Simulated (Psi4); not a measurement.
Energy and gradient calculation, with input and output: C₂H₈GaN

System: C₂H₈GaN, multiplicity 3, SMILES [CH3][Ga]([CH3])[NH2].
Method: TPSSh/cc-pVDZ, UKS (Psi4 1.11).

The geometry is that of the parent species in another charge or spin state. The geometry comes from this level: PBE0-D4/def2-TZVP.

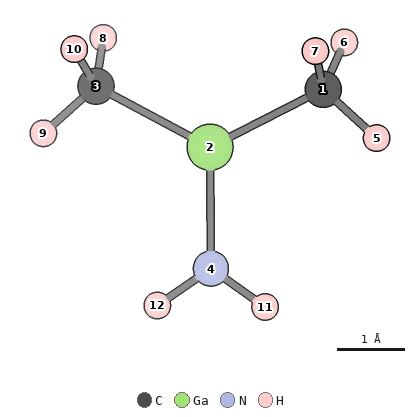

*The structure (ball-and-stick view, seen at a tilt; atoms are numbered from 1 in the order of the input). Sticks mark near contacts.*

**Input file (run.py)**
```python
import psi4

psi4.set_memory(1600000000)
psi4.set_num_threads(1)
psi4.set_output_file('psi4.out', False)

molecule = psi4.geometry("""
0 3
C     -0.496600     1.795100    -0.383100
Ga    -0.078800    -0.097900    -0.052000
C      1.442300    -0.783000     0.989400
N     -1.206800    -1.333200    -0.779100
H     -1.389900     1.910300    -0.999000
H     -0.659300     2.323300     0.559900
H      0.336100     2.290100    -0.889200
H      1.414300    -0.397200     2.011600
H      1.443400    -1.873300     1.034100
H      2.387700    -0.456700     0.548400
H     -2.017200    -1.104900    -1.329400
H     -1.098200    -2.328000    -0.677500
symmetry c1
no_reorient
no_com
""")

psi4.set_options({
    'basis': 'cc-pVDZ',
    'reference': 'uks',
    'puream': True,
    'e_convergence': 1e-09,
    'd_convergence': 1e-08,
    'scf_type': 'pk',
    'dft_radial_points': 99,
    'dft_spherical_points': 590,
    'maxiter': 100,
})

e = psi4.gradient('TPSSH', molecule=molecule)
print('gradient / Eh bohr^-1')
print(e.np.round(6))
```

Run on 1 thread of Intel Xeon (Granite Rapids), 32 GiB of memory available, shared host.

Launched with:
```bash
python run.py
```

**What the program printed**
```
Psi4 1.11 release

gradient() will perform analytic gradient computation.

   => Loading Basis Set <=

    Name: CC-PVDZ
    Role: ORBITAL
    Keyword: BASIS

         ---------------------------------------------------------
                                   SCF
                              UKS Reference
                        1 Threads,   1525 MiB Core
         ---------------------------------------------------------

  ==> Geometry <==

    Molecular point group: c1
    Full point group: C1

    Geometry (in Angstrom), charge = 0, multiplicity = 3:

       Center              X                  Y                   Z               Mass
    ------------   -----------------  -----------------  -----------------  -----------------
         C           -0.496600000000     1.795100000000    -0.383100000000    12.000000000000
         GA          -0.078800000000    -0.097900000000    -0.052000000000    68.925573500000
         C            1.442300000000    -0.783000000000     0.989400000000    12.000000000000
         N           -1.206800000000    -1.333200000000    -0.779100000000    14.003074004430
         H           -1.389900000000     1.910300000000    -0.999000000000     1.007825032230
         H           -0.659300000000     2.323300000000     0.559900000000     1.007825032230
         H            0.336100000000     2.290100000000    -0.889200000000     1.007825032230
         H            1.414300000000    -0.397200000000     2.011600000000     1.007825032230
         H            1.443400000000    -1.873300000000     1.034100000000     1.007825032230
         H            2.387700000000    -0.456700000000     0.548400000000     1.007825032230
         H           -2.017200000000    -1.104900000000    -1.329400000000     1.007825032230
         H           -1.098200000000    -2.328000000000    -0.677500000000     1.007825032230

  Running in c1 symmetry.

  Rotational constants: A =      0.18203  B =      0.15976  C =      0.08785 [cm^-1]
  Rotational constants: A =   5457.14494  B =   4789.37297  C =   2633.59549 [MHz]
  Nuclear repulsion =  277.308992428047645

  Charge       = 0
  Multiplicity = 3
  Electrons    = 58
  Nalpha       = 30
  Nbeta        = 28

  ==> Algorithm <==

  SCF Algorithm Type is PK.
  DIIS enabled.
  MOM disabled.
  Fractional occupation disabled.
  Guess Type is SAD.
  Energy threshold   = 1.00e-09
  Density threshold  = 1.00e-08
  Integral threshold = 1.00e-12

  ==> Primary Basis <==

  Basis Set: CC-PVDZ
    Blend: CC-PVDZ
    Number of shells: 53
    Number of basis functions: 109
    Number of Cartesian functions: 114
    Spherical Harmonics?: true
    Max angular momentum: 2

  ==> DFT Potential <==

   => LibXC <=

    Version 7.1.2

   => Composite Functional: TPSSH <=

    TPSSh Hyb-GGA Exchange-Correlation Functional

    Deriv               =              1
    GGA                 =           TRUE
    Meta                =           TRUE

    Exchange Hybrid     =           TRUE
    MP2 Hybrid          =          FALSE

   => Exchange Functionals <=

    0.9000   Tao, Perdew, Staroverov & Scuseria

   => Exact (HF) Exchange <=

    0.1000               HF

   => Correlation Functionals <=

    1.0000   Tao, Perdew, Staroverov & Scuseria

   => LibXC Density Thresholds  <==

    XC_HYB_MGGA_XC_TPSSH:  1.00E-15

   => Molecular Quadrature <=

    Radial Scheme          =       TREUTLER
    Pruning Scheme         =           NONE
    Nuclear Scheme         =       TREUTLER

    Blocking Scheme        =         OCTREE
    BS radius alpha        =              1
    Pruning alpha          =              1
    Radial Points          =             99
    Spherical Points       =            590
    Total Points           =         662968
    Total Blocks           =           4651
    Max Points             =            256
    Max Functions          =            109
    Weights Tolerance      =       1.00E-15

  ==> Integral Setup <==

  Using in-core PK algorithm.
   Calculation information:
      Number of atoms:                  12
      Number of AO shells:              53
      Number of primitives:            196
      Number of atomic orbitals:       114
      Number of basis functions:       109

      Integral cutoff                 1.00e-12
      Number of threads:                 1

  Performing in-core PK
  Using 35946020 doubles for integral storage.
  We computed 966983 shell quartets total.
  Whereas there are 1024596 unique shell quartets.

  ==> DiskJK: Disk-Based J/K Matrices <==

    J tasked:                  Yes
    K tasked:                  Yes
    wK tasked:                  No
    Memory [MiB]:             1076
    Schwarz Cutoff:          1E-12

  Cached 1.6% of DFT collocation blocks in 0.069 [GiB].

  Minimum eigenvalue in the overlap matrix is 1.4248990701E-02.
  Reciprocal condition number of the overlap matrix is 2.7725888806E-03.
    Using symmetric orthogonalization.

  ==> Pre-Iterations <==

  SCF Guess: Superposition of Atomic Densities via on-the-fly atomic UHF (no occupation information).

   -------------------------
    Irrep   Nso     Nmo
   -------------------------
     A        109     109
   -------------------------
    Total     109     109
   -------------------------

  ==> Iterations <==

                        Total Energy        Delta E     RMS |[F,P]|

   @UKS iter SAD: -2056.51610158813764   -2.05652e+03   0.00000e+00
   @UKS iter   1: -2059.36928430315220   -2.85318e+00   1.19383e-02 ADIIS/DIIS
   @UKS iter   2: -2045.12441520069024    1.42449e+01   6.03299e-02 ADIIS/DIIS
   @UKS iter   3: -2059.71285031371190   -1.45884e+01   8.92988e-03 ADIIS/DIIS
   @UKS iter   4: -2060.17999400504459   -4.67144e-01   5.89626e-03 ADIIS/DIIS
   @UKS iter   5: -2060.40589574890373   -2.25902e-01   1.50149e-03 ADIIS/DIIS
   @UKS iter   6: -2060.30764552723485    9.82502e-02   3.51632e-03 ADIIS/DIIS
   @UKS iter   7: -2060.41459631875796   -1.06951e-01   1.36674e-03 ADIIS/DIIS
   @UKS iter   8: -2060.42357107478301   -8.97476e-03   7.54984e-04 ADIIS/DIIS
   @UKS iter   9: -2060.42867038227951   -5.09931e-03   1.75565e-04 ADIIS/DIIS
   @UKS iter  10: -2060.42487727313846    3.79311e-03   8.72940e-04 ADIIS/DIIS
   @UKS iter  11: -2060.42434997617374    5.27297e-04   9.09047e-04 ADIIS/DIIS
   @UKS iter  12: -2060.42459451168406   -2.44536e-04   8.90696e-04 ADIIS/DIIS
   @UKS iter  13: -2060.43003086277758   -5.43635e-03   2.14623e-04 ADIIS/DIIS
   @UKS iter  14: -2060.43030343501141   -2.72572e-04   8.75013e-05 DIIS
   @UKS iter  15: -2060.43035811469781   -5.46797e-05   1.47348e-05 DIIS
   @UKS iter  16: -2060.43035961387477   -1.49918e-06   3.51846e-06 DIIS
   @UKS iter  17: -2060.43035963747616   -2.36014e-08   3.07876e-06 DIIS
   @UKS iter  18: -2060.43035970001756   -6.25414e-08   8.78934e-07 DIIS
   @UKS iter  19: -2060.43035969982748    1.90084e-10   8.83199e-07 DIIS
   @UKS iter  20: -2060.43035970556366   -5.73618e-09   1.60199e-08 DIIS
   @UKS iter  21: -2060.43035970556684   -3.18323e-12   5.58188e-09 DIIS
  Energy and wave function converged.

  ==> Post-Iterations <==

   Electrons on quadrature grid:
      Nalpha   =   29.9999989529 ; deviation = -1.047e-06
      Nbeta    =   27.9999983826 ; deviation = -1.617e-06
      Ntotal   =   57.9999973355 ; deviation = -2.665e-06

   @Spin Contamination Metric:   5.809605072E-03
   @S^2 Expected:                2.000000000E+00
   @S^2 Observed:                2.005809605E+00
   @S   Expected:                1.000000000E+00
   @S   Observed:                1.000000000E+00

    Orbital Energies [Eh]
    ---------------------

    Alpha Occupied:

       1A   -372.287518     2A    -45.724343     3A    -40.450299
       4A    -40.448264     5A    -40.447678     6A    -14.344512
       7A    -10.100078     8A    -10.099948     9A     -5.407633
      10A     -3.686311    11A     -3.685514    12A     -3.682623
      13A     -0.912617    14A     -0.753092    15A     -0.751694
      16A     -0.748563    17A     -0.747829    18A     -0.743855
      19A     -0.648463    20A     -0.640222    21A     -0.535917
      22A     -0.469365    23A     -0.370832    24A     -0.369602
      25A     -0.362267    26A     -0.355320    27A     -0.354581
      28A     -0.311351    29A     -0.249277    30A     -0.053990

    Alpha Virtual:

      31A     -0.003530    32A      0.055416    33A      0.076599
      34A      0.094079    35A      0.098682    36A      0.136918
      37A      0.147911    38A      0.159337    39A      0.161593
      40A      0.163738    41A      0.183314    42A      0.243671
      43A      0.259017    44A      0.328524    45A      0.343492
      46A      0.347131    47A      0.383681    48A      0.437105
      49A      0.451740    50A      0.497449    51A      0.525083
      52A      0.549311    53A      0.553213    54A      0.592005
      55A      0.596437    56A      0.598402    57A      0.651784
      58A      0.672886    59A      0.678667    60A      0.700908
      61A      0.712150    62A      0.720398    63A      0.762281
      64A      0.763893    65A      0.775651    66A      0.866496
      67A      0.884107    68A      1.042285    69A      1.091702
      70A      1.123474    71A      1.132869    72A      1.149172
      73A      1.214626    74A      1.264004    75A      1.302437
      76A      1.411662    77A      1.452689    78A      1.453083
      79A      1.567548    80A      1.593409    81A      1.605879
      82A      1.655163    83A      1.684131    84A      1.685472
      85A      1.712110    86A      1.719066    87A      1.745840
      88A      1.747339    89A      1.750561    90A      1.831109
      91A      1.950845    92A      1.957249    93A      1.985500
      94A      2.011872    95A      2.033819    96A      2.139567
      97A      2.158900    98A      2.162872    99A      2.171985
     100A      2.179783   101A      2.347820   102A      2.469212
     103A      2.473126   104A      2.493217   105A      2.497306
     106A      2.498406   107A      2.513859   108A      2.732592
     109A      2.895478

    Beta Occupied:

       1A   -372.286709     2A    -45.724135     3A    -40.449022
       4A    -40.447979     5A    -40.447349     6A    -14.326802
       7A    -10.099114     8A    -10.098999     9A     -5.406382
      10A     -3.685603    11A     -3.682750    12A     -3.681656
      13A     -0.871723    14A     -0.751391    15A     -0.749263
      16A     -0.743991    17A     -0.743338    18A     -0.739934
      19A     -0.642471    20A     -0.635504    21A     -0.525930
      22A     -0.451019    23A     -0.366569    24A     -0.360132
      25A     -0.357306    26A     -0.350194    27A     -0.292428
      28A     -0.235097

    Beta Virtual:

      29A     -0.214806    30A      0.015983    31A      0.023254
      32A      0.069974    33A      0.080955    34A      0.101018
      35A      0.114179    36A      0.140490    37A      0.151793
      38A      0.163186    39A      0.167372    40A      0.169883
      41A      0.191411    42A      0.256630    43A      0.282577
      44A      0.336126    45A      0.357132    46A      0.370802
      47A      0.422073    48A      0.442157    49A      0.467460
      50A      0.514008    51A      0.532738    52A      0.553706
      53A      0.568814    54A      0.603317    55A      0.609067
      56A      0.611581    57A      0.658478    58A      0.677946
      59A      0.682236    60A      0.703730    61A      0.723429
      62A      0.768037    63A      0.771152    64A      0.785179
      65A      0.792337    66A      0.881998    67A      0.893399
      68A      1.062363    69A      1.102711    70A      1.142161
      71A      1.149625    72A      1.153003    73A      1.227030
      74A      1.283115    75A      1.311158    76A      1.443400
      77A      1.456000    78A      1.456978    79A      1.575365
      80A      1.601739    81A      1.612976    82A      1.660543
      83A      1.689153    84A      1.690154    85A      1.719923
      86A      1.734674    87A      1.751288    88A      1.753396
      89A      1.756106    90A      1.837420    91A      1.972452
      92A      1.990108    93A      2.006580    94A      2.016856
      95A      2.083874    96A      2.144063    97A      2.163157
      98A      2.176075    99A      2.186668   100A      2.212258
     101A      2.369208   102A      2.474447   103A      2.477745
     104A      2.498761   105A      2.502806   106A      2.503359
     107A      2.518254   108A      2.767117   109A      2.933153

    Final Occupation by Irrep:
              A
    DOCC [    28 ]
    SOCC [     2 ]
    NA   [    30 ]
    NB   [    28 ]

  @UKS Final Energy: -2060.43035970556684

   => Energetics <=

    Nuclear Repulsion Energy =            277.3089924280476453
    One-Electron Energy =               -3417.8476845141130980
    Two-Electron Energy =                1166.5550159504064140
    DFT Exchange-Correlation Energy =     -86.4466835699078473
    Empirical Dispersion Energy =           0.0000000000000000
    VV10 Nonlocal Energy =                  0.0000000000000000
    Total Energy =                      -2060.4303597055668433

  UHF NO Occupations:
  HONO-2 :   28  A 1.9986672
  HONO-1 :   29  A 1.0000000
  HONO-0 :   30  A 1.0000000
  LUNO+0 :   31  A 0.0013328
  LUNO+1 :   32  A 0.0006930
  LUNO+2 :   33  A 0.0004715
  LUNO+3 :   34  A 0.0001782

Computation Completed

Properties will be evaluated at   0.000000,   0.000000,   0.000000 [a0]

Properties computed using the SCF density matrix

 Multipole Moments:

 ------------------------------------------------------------------------------------
     Multipole            Electronic (a.u.)      Nuclear  (a.u.)        Total (a.u.)
 ------------------------------------------------------------------------------------

 L = 1.  Multiply by 2.5417464519 to convert [e a0] to [Debye]
 Dipole X            :          8.1482263           -9.0693626           -0.9211363
 Dipole Y            :         10.2009961          -11.2081546           -1.0071585
 Dipole Z            :          5.3942329           -5.9885421           -0.5943092
 Magnitude           :                                                    1.4886449

 ------------------------------------------------------------------------------------

	total time  =        145 seconds =       2.42 minutes

         ------------------------------------------------------------
                                   SCF GRAD
         ------------------------------------------------------------

  ==> Geometry <==

    Molecular point group: c1
    Full point group: C1

    Geometry (in Angstrom), charge = 0, multiplicity = 3:

       Center              X                  Y                   Z               Mass
    ------------   -----------------  -----------------  -----------------  -----------------
         C           -0.496600000000     1.795100000000    -0.383100000000    12.000000000000
         GA          -0.078800000000    -0.097900000000    -0.052000000000    68.925573500000
         C            1.442300000000    -0.783000000000     0.989400000000    12.000000000000
         N           -1.206800000000    -1.333200000000    -0.779100000000    14.003074004430
         H           -1.389900000000     1.910300000000    -0.999000000000     1.007825032230
         H           -0.659300000000     2.323300000000     0.559900000000     1.007825032230
         H            0.336100000000     2.290100000000    -0.889200000000     1.007825032230
         H            1.414300000000    -0.397200000000     2.011600000000     1.007825032230
         H            1.443400000000    -1.873300000000     1.034100000000     1.007825032230
         H            2.387700000000    -0.456700000000     0.548400000000     1.007825032230
         H           -2.017200000000    -1.104900000000    -1.329400000000     1.007825032230
         H           -1.098200000000    -2.328000000000    -0.677500000000     1.007825032230

  Nuclear repulsion =  277.308992428047645

  ==> Basis Set <==

  Basis Set: CC-PVDZ
    Blend: CC-PVDZ
    Number of shells: 53
    Number of basis functions: 109
    Number of Cartesian functions: 114
    Spherical Harmonics?: true
    Max angular momentum: 2

  ==> DirectJKGrad: Integral-Direct SCF Gradients <==

    Gradient:                    1
    J tasked:                  Yes
    K tasked:                  Yes
    wK tasked:                  No
    Integrals threads:           1
    Schwarz Cutoff:          1E-12

  ==> DFT Potential <==

   => LibXC <=

    Version 7.1.2

   => Composite Functional: TPSSH <=

    TPSSh Hyb-GGA Exchange-Correlation Functional

    Deriv               =              1
    GGA                 =           TRUE
    Meta                =           TRUE

    Exchange Hybrid     =           TRUE
    MP2 Hybrid          =          FALSE

   => Exchange Functionals <=

    0.9000   Tao, Perdew, Staroverov & Scuseria

   => Exact (HF) Exchange <=

    0.1000               HF

   => Correlation Functionals <=

    1.0000   Tao, Perdew, Staroverov & Scuseria

   => LibXC Density Thresholds  <==

    XC_HYB_MGGA_XC_TPSSH:  1.00E-15

   => Molecular Quadrature <=

    Radial Scheme          =       TREUTLER
    Pruning Scheme         =           NONE
    Nuclear Scheme         =       TREUTLER

    Blocking Scheme        =         OCTREE
    BS radius alpha        =              1
    Pruning alpha          =              1
    Radial Points          =             99
    Spherical Points       =            590
    Total Points           =         662968
    Total Blocks           =           4651
    Max Points             =            256
    Max Functions          =            109
    Weights Tolerance      =       1.00E-15

  -Total Gradient:
     Atom            X                  Y                   Z
    ------   -----------------  -----------------  -----------------
       1        0.002830144226    -0.012806297361    -0.005368159381
       2       -0.040550162012    -0.044342417687    -0.026228562084
       3       -0.014041072820     0.000533725014    -0.001739700266
       4        0.033471158153     0.036679116191     0.021651725575
       5        0.007234941299     0.001470497740     0.004339076640
       6        0.002791333095    -0.003008824667    -0.004572336124
       7       -0.006162782522     0.000464055757     0.004116506550
       8        0.003855416994    -0.003009324769    -0.005585750441
       9        0.001699153963     0.008244643603     0.001380035411
      10       -0.005458560213     0.000145670352     0.002834604196
      11        0.010027470186    -0.001096565726     0.015347899951
      12        0.004306645552     0.016729720329    -0.006172946736

	total time  =         39 seconds =       0.65 minutes
```

**Standard output**
```
gradient / Eh bohr^-1
[[ 0.00283  -0.012806 -0.005368]
 [-0.04055  -0.044342 -0.026229]
 [-0.014041  0.000534 -0.00174 ]
 [ 0.033471  0.036679  0.021652]
 [ 0.007235  0.00147   0.004339]
 [ 0.002791 -0.003009 -0.004572]
 [-0.006163  0.000464  0.004117]
 [ 0.003855 -0.003009 -0.005586]
 [ 0.001699  0.008245  0.00138 ]
 [-0.005459  0.000146  0.002835]
 [ 0.010027 -0.001097  0.015348]
 [ 0.004307  0.01673  -0.006173]]
```

**Summary**

| quantity | value |
| --- | --- |
| outcome | converged |
| total energy | −2060.430360 hartree |
| basis functions | 109 |
| largest force | 3.371 eV/Å |
| ⟨S²⟩ | 2.006 |
| dipole moment | 3.78 D |
| wall time | 3.1 min |
| peak memory | 0.81 GiB |
